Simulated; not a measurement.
**GaCl (SMILES [Cl][Ga]): methods side by side**

The species is GaCl (2 atoms), meant as a singlet with charge 0. As SMILES, `[Cl][Ga]`. The shape is that of a PBE0-D4/def2-TZVP optimisation.

```xyz
2

Cl    0.0000    0.0000   -0.0236
Ga    0.0000    0.0000    2.1922
```

Quantity: the energy change with the Cl1–Ga2 bond stretched from 2.216 to 5.539 Å, in eV. The values are calculated.

```tsv
level	kind	program	value (eV)	CPU time (all runs)
HF/STO-3G (restricted)	Hartree–Fock	unnamed code	7.11	1.3 s
SVWN5/STO-3G (restricted)	LDA	unnamed code	5.81	25 s
BLYP/STO-3G (restricted)	GGA	unnamed code	5.26	61 s
B3LYP/STO-3G (restricted)	global hybrid	unnamed code	5.89	37 s
PBE0/STO-3G (restricted)	global hybrid	unnamed code	6.13	80 s
CAM-B3LYP/STO-3G (restricted)	range-separated hybrid	unnamed code	6.62	32 s
MP2/STO-3G (restricted)	perturbation theory	unnamed code	6.32	2.9 s
```

All-electron rows without a relativistic Hamiltonian named are non-relativistic. The first shape isn't each level's own minimum. The values span 5.26 to 7.11 eV. All rows use very small basis sets, so even the best lies far from the true value. In the correlated wave-function rows the outer d shell of Ga is correlated, in sets not made for it. Times are those of the runs behind each value, whatever else they computed, on shared processors: orders of magnitude only.

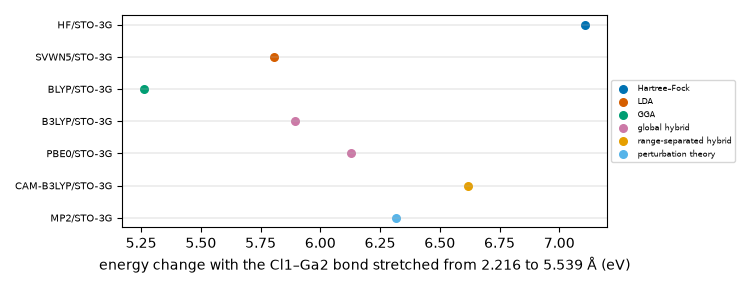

The values of the table, level by level.
